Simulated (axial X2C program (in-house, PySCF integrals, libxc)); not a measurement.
**MnB⁻: relativistic diatomic calculation**

- system: MnB⁻, single determinant with M_S = 3/2 and |Λ| = 0.
- method: r2SCAN0, spin-free X2C-1e, Mn dyall-acv3z, B dyall-av3z (cores contracted) (axial X2C program (in-house, PySCF integrals, libxc))

### The input
```
{"zs": [25, 5], "q": -1, "bas": ["dyall-acv3z", "dyall-av3z"], "levels": ["PBE0", "HF", "r2SCAN0"], "cc": true, "r0": 2.04, "thr": -2.0, "nmax": 90, "npts": 10, "nst": 2, "ntry": 6}
```

The line is the task of a batch: nuclear charges, charge, bases, the levels to run, a first guess of the distance and further settings. This report covers r2SCAN0 without spin-orbit coupling. The log is that of the reference distance 1.982 Å.

Hardware: 1 thread of Intel Xeon (Sapphire Rapids), 64 GiB of memory available, shared host.

The run was one of a batch that the task file lists, launched with:
```bash
python <driver script> task.json out
```

### The program's output
```
spin-free X2C-1e  r2SCAN0
basis functions 182  fitting functions 987  grid points 5076
iter        total energy     max residual
   1      -1183.256899546     6.99e-02
   2      -1183.259645324     2.91e-03
   3      -1183.259836816     1.43e-02
   4      -1183.260203745     7.66e-03
   5      -1183.260295997     6.47e-04
   6      -1183.260307363     5.24e-04
   7      -1183.260313970     2.66e-04
   8      -1183.260315209     1.51e-04
   9      -1183.260315398     2.68e-05
  10      -1183.260315447     4.10e-05
  11      -1183.260315458     2.01e-05
  12      -1183.260315460     2.44e-06
converged
one-electron -1701.10613971  Coulomb 541.18882755  exact exchange -13.84433335  xc functional -42.87261110  nuclear repulsion 33.37394115
```

### The points of the curve

| R (Å) | E (hartree) | dipole (D; origin at the first atom, positive when the second is positive) | highest filled (eV) | lowest empty (eV) |
| --- | --- | --- | --- | --- |
| 1.863 | −1183.255773 | −5.41 | −0.07 | 1.44 |
| 1.923 | −1183.258780 | −5.71 | 0.01 | 1.52 |
| 1.982 | −1183.260315 | −6.00 | 0.07 | 1.61 |
| 2.051 | −1183.260574 | −6.31 | 0.12 | 1.69 |
| 2.121 | −1183.259522 | −6.61 | 0.17 | 1.73 |

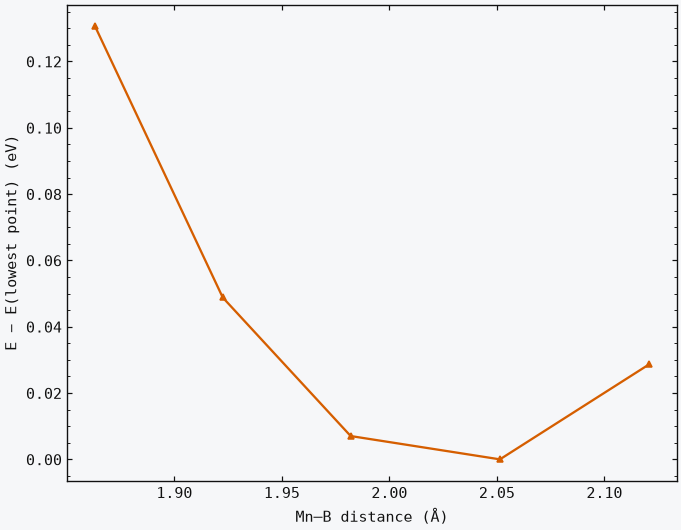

Energy at 5 bond lengths, for one set of occupations held fixed; the line joins the points. A polynomial of degree 3 through 5 points gives rₑ = 2.029 Å, ωₑ = 487.0 cm⁻¹ and Bₑ = 0.4466 cm⁻¹. The minimum lies 2.08 eV below Mn + B⁻, each computed as one determinant at the same level.

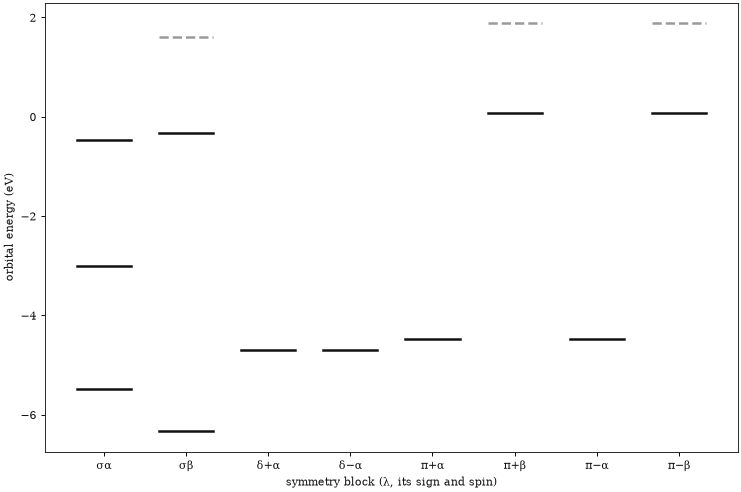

Orbital energies near the frontier at 1.98 Å, filled (solid) and empty (dashed); a label such as π−α means λ = −1 and α spin. The highest filled orbital (π+β; 60 % B p, 22 % Mn d) lies at 0.07 eV, the lowest empty one (σβ; 79 % Mn p, 20 % Mn s) at 1.61 eV. A filled level above zero is held only by the finite basis .

### Results in brief

- outcome: converged; a filled level lies above zero
- bond length rₑ: 2.029 Å
- ωₑ: 487.0 cm⁻¹
- energy at the minimum: −1183.26065 hartree
- depth below the fragments: 2.08 eV
- largest ⟨S²⟩ along the curve: 5.98
- wall time: 19 s
- peak memory: 0.66 GiB

### Notes

The highest filled level (r2SCAN0, up to 0.17 eV) lies above zero. That is common for anions, where the functional's self-interaction leaves the outer electrons unbound; only the finite basis holds them, so such levels depend on it. ⟨S²⟩ reaches 5.98 where a pure state of this multiplicity has 3.75, so the determinant is spin-contaminated. To bear in mind: 5 of the 10 points asked for were kept.
